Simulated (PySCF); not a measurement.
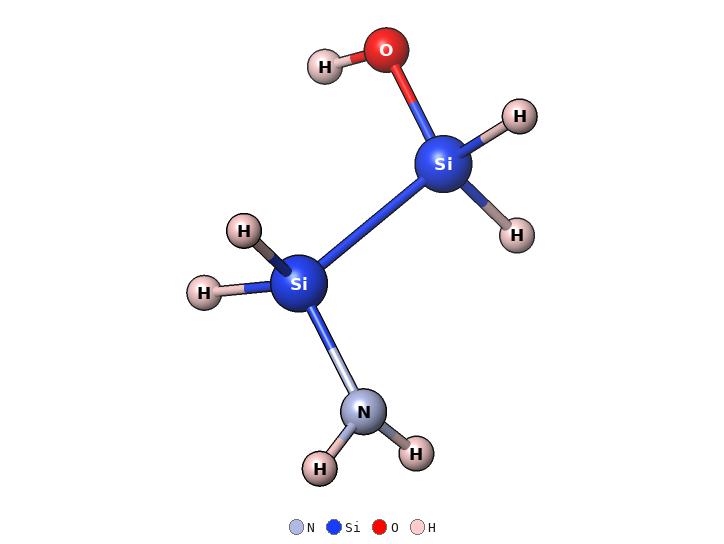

The computed structure is the end point of a PBE0-D3(BJ)/def2-SVP optimisation. No frequency run is at hand to confirm it as a minimum. Program: PySCF 2.14.0.

At this fixed geometry, give dipole (D), HOMO–LUMO gap (eV), HOMO energy (eV) at these levels: B3LYP/pcSseg-2; B97-D/pcSseg-2; BLYP/pcSseg-2; BP86/pcSseg-2; KT2/pcSseg-2; KT3/pcSseg-2; LDA/pcSseg-2; OPBE/pcSseg-2; PBE/pcSseg-2.

```json
{"level": "B3LYP/pcSseg-2", "dipole (D)": "2.43", "HOMO–LUMO gap (eV)": "6.19", "HOMO energy (eV)": "−7.11"}
{"level": "B97-D/pcSseg-2", "dipole (D)": "2.34", "HOMO–LUMO gap (eV)": "4.66", "HOMO energy (eV)": "−6.00"}
{"level": "BLYP/pcSseg-2", "dipole (D)": "2.35", "HOMO–LUMO gap (eV)": "4.49", "HOMO energy (eV)": "−5.90"}
{"level": "BP86/pcSseg-2", "dipole (D)": "2.34", "HOMO–LUMO gap (eV)": "4.59", "HOMO energy (eV)": "−6.11"}
{"level": "KT2/pcSseg-2", "dipole (D)": "2.26", "HOMO–LUMO gap (eV)": "4.42", "HOMO energy (eV)": "−6.08"}
{"level": "KT3/pcSseg-2", "dipole (D)": "2.26", "HOMO–LUMO gap (eV)": "4.53", "HOMO energy (eV)": "−6.09"}
{"level": "LDA/pcSseg-2", "dipole (D)": "2.41", "HOMO–LUMO gap (eV)": "4.37", "HOMO energy (eV)": "−6.10"}
{"level": "OPBE/pcSseg-2", "dipole (D)": "2.31", "HOMO–LUMO gap (eV)": "4.64", "HOMO energy (eV)": "−5.95"}
{"level": "PBE/pcSseg-2", "dipole (D)": "2.34", "HOMO–LUMO gap (eV)": "4.48", "HOMO energy (eV)": "−6.00"}
```

Time and hardware: 9 timed runs behind this (inputs of 11 atoms) took 27 to 37 s of wall time each (median 36 s), on one thread of Arm Neoverse V1. Of these: B3LYP/pcSseg-2 NMR shielding, 27 s; BLYP/pcSseg-2 NMR shielding, 35 s; PBE/pcSseg-2 NMR shielding, 35 s; KT2/pcSseg-2 NMR shielding, 37 s; KT3/pcSseg-2 NMR shielding, 37 s; OPBE/pcSseg-2 NMR shielding, 37 s. This isn't a like-for-like benchmark. The hosts were shared with other jobs, which can slow a run.
